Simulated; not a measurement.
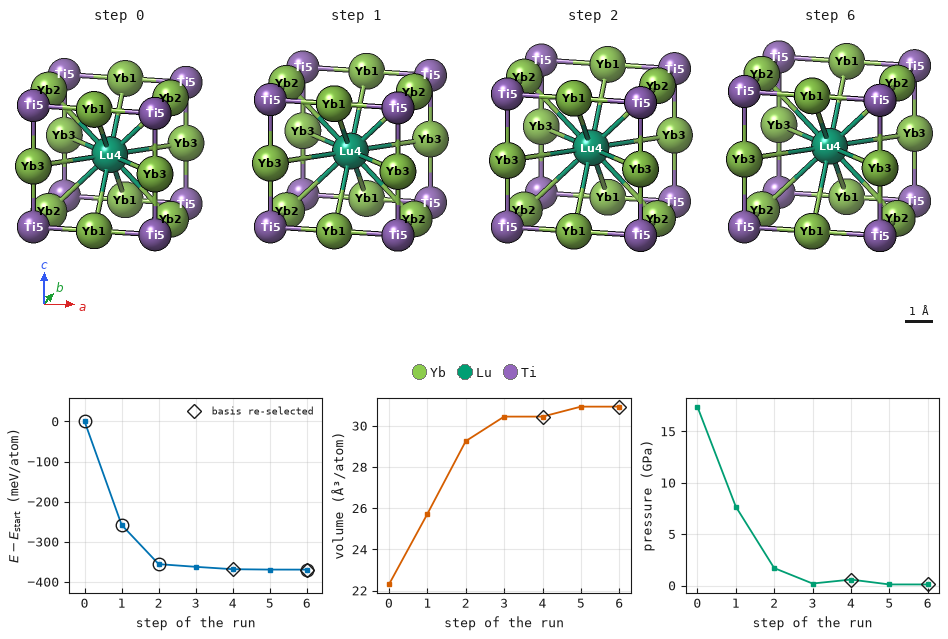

Frames of a relaxation of solid Yb3LuTi (a generated structure, set up in Pm-3m) (coarse preliminary run), marked on the history of the run. Style: ball-and-stick. Shown: the cell of the calculation, slightly off an axis.

Theory: DFT PBE, scalar-relativistic, plane waves, PAW. Settings: plane-wave cutoff 420 eV; k-point mesh 4 × 4 × 4; occupations gaussian; smearing width 0.1 eV; no spin polarisation; cell and atoms relaxed; force threshold 0.04 eV/Å; at most 70 steps.

### What happens along the run?

No atom moves by more than 0.005 Å relative to the cell. Cell: a = b = c 4.813 → 5.368 Å (+11.5 %). Volume +38.7 %. Among the contacts that change: Yb1–Lu4 3.403 → 3.796 Å, Yb1–Yb2 3.403 → 3.796 Å, Yb1–Ti5 2.407 → 2.684 Å. The space group stays Pm-3m (No. 221). The energy falls by 369 meV per atom in 4 accepted moves (6 points after the start). All forces vanish by symmetry, so only the cell relaxes. The pressure goes from 17.41 to 0.11 GPa. At 2 points the geometry stayed and the basis and grid were re-selected for the new cell (energy shift of 5.9 meV per atom at most each time). Cost: 32 s on 1 thread of Intel(R) Xeon(R) 6975P-C (Granite Rapids) (shared host), peak memory 0.56 GiB. Energy changes below include the shifts from bases selected anew. From step 0 to 1: volume +15.3 %, energy −258 meV per atom. From step 1 to 2: volume +13.7 %, energy −97.7 meV per atom. From step 2 to 6: volume +5.7 %, energy −13.7 meV per atom.

```tsv
step	E − E(0), meV/atom	pressure, GPa	volume, Å³/atom	note
0	0.00	17.41	22.299	
1	-257.95	7.69	25.722	
2	-355.64	1.70	29.258	
3	-362.38	0.20	30.449	
4	-368.32	0.58	30.449	same geometry, new basis
5	-369.25	0.11	30.933	
6	-369.36	0.11	30.933	same geometry, new basis
```

Limits of the set-up: 4f states are treated without a Hubbard U.
